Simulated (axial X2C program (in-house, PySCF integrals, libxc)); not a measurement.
**SgH⁺: relativistic diatomic calculation**

SgH⁺, single determinant with M_S = 2 and |Λ| = 2 (not the lowest found). Computed at this level: PBE0, spin-free X2C-1e, Sg dyall-cv3z, H dyall-v3z (cores contracted) (axial X2C program (in-house, PySCF integrals, libxc)).

The input:
```
{"zs": [106, 1], "q": 1, "bas": ["dyall-cv3z", "dyall-v3z"], "levels": ["PBE0", "HF", "r2SCAN0"], "cc": true, "r0": 1.75, "thr": -1.0, "nmax": 90, "npts": 10, "nst": 2, "ntry": 6}
```

The line is the task of a batch: nuclear charges, charge, bases, the levels to run, a first guess of the distance and further settings. This report covers PBE0 without spin-orbit coupling. The log is that of the reference distance 1.71 Å.

The run was one of a batch that the task file lists, launched with:
```bash
python <driver script> task.json out
```

Log:
```
spin-free X2C-1e  PBE0
basis functions 239  fitting functions 1036  grid points 5065
iter        total energy     max residual
   1     -40531.446084826     1.71e+01
   2     -40533.214906021     8.98e+00
   3     -40533.577446310     1.10e+00
   4     -40533.621790368     8.29e-01
   5     -40533.651160016     2.46e-01
   6     -40533.653076836     1.98e-01
   7     -40533.653879941     3.96e-02
   8     -40533.653980260     5.12e-02
   9     -40533.654060839     7.69e-03
  10     -40533.654072790     5.44e-03
  11     -40533.654075836     3.03e-03
  12     -40533.654076410     4.96e-04
  13     -40533.654076551     3.70e-04
  14     -40533.654076564     9.29e-05
  15     -40533.654076565     9.52e-05
  16     -40533.654076565     3.11e-05
  17     -40533.654076565     4.41e-06
converged
one-electron -54739.70741491  Coulomb 14814.07501831  exact exchange -157.20036785  xc functional -483.62410998  nuclear repulsion 32.80279787
```

The points of the curve:

```
R (Å)    E (hartree)  dipole (D; origin at the first atom, positive when the second is positive)  highest filled (eV)  lowest empty (eV)
1.556  −40533.644539                                                                       −1.09               −13.09             −10.65
1.607  −40533.650011                                                                       −1.09               −13.09             −10.66
1.659  −40533.653038                                                                       −1.09               −13.09             −10.68
1.710  −40533.654077                                                                       −1.08               −13.10             −10.69
1.770  −40533.653279                                                                       −1.05               −13.11             −10.71
1.830  −40533.650781                                                                       −1.03               −13.11             −10.72
1.907  −40533.645713                                                                       −0.98               −13.12             −10.73
```

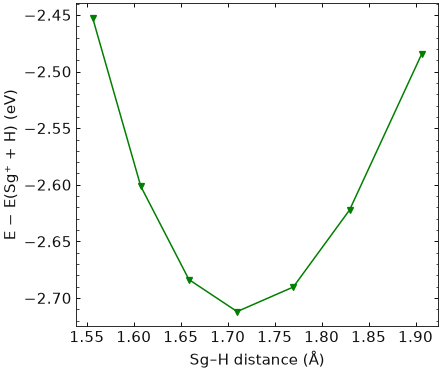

Energy at 7 bond lengths, for one set of occupations held fixed; the line joins the points. A polynomial of degree 5 through 7 points gives rₑ = 1.716 Å, ωₑ = 2094 cm⁻¹, ωₑxₑ = 30 cm⁻¹ and Bₑ = 5.703 cm⁻¹. The minimum lies 2.71 eV below Sg⁺ + H, each computed as one determinant at the same level.

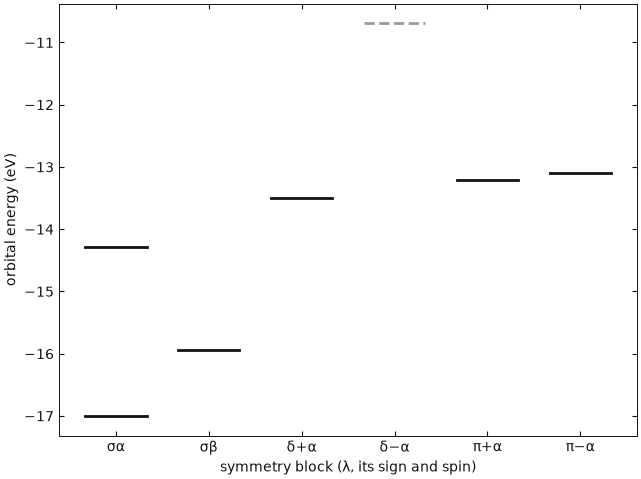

Orbital energies near the frontier at 1.71 Å, filled (solid) and empty (dashed); a label such as π−α means λ = −1 and α spin. The highest filled orbital (π−α; 96 % Sg d, 3 % H p) lies at −13.10 eV, the lowest empty one (δ−α; 100 % Sg d) at −10.69 eV.

Summary:

| quantity | value |
| --- | --- |
| outcome | converged |
| bond length rₑ | 1.716 Å |
| ωₑ | 2094 cm⁻¹ |
| energy at the minimum | −40533.65409 hartree |
| depth below the fragments | 2.71 eV |
| largest ⟨S²⟩ along the curve | 6.01 |
| hardware | 1 thread of Arm Neoverse V2, 24 GiB of memory available, shared host |
| wall time | 9.7 s |
| peak memory | 0.51 GiB |

Notes:

Caveats: 7 of the 10 points asked for were kept.
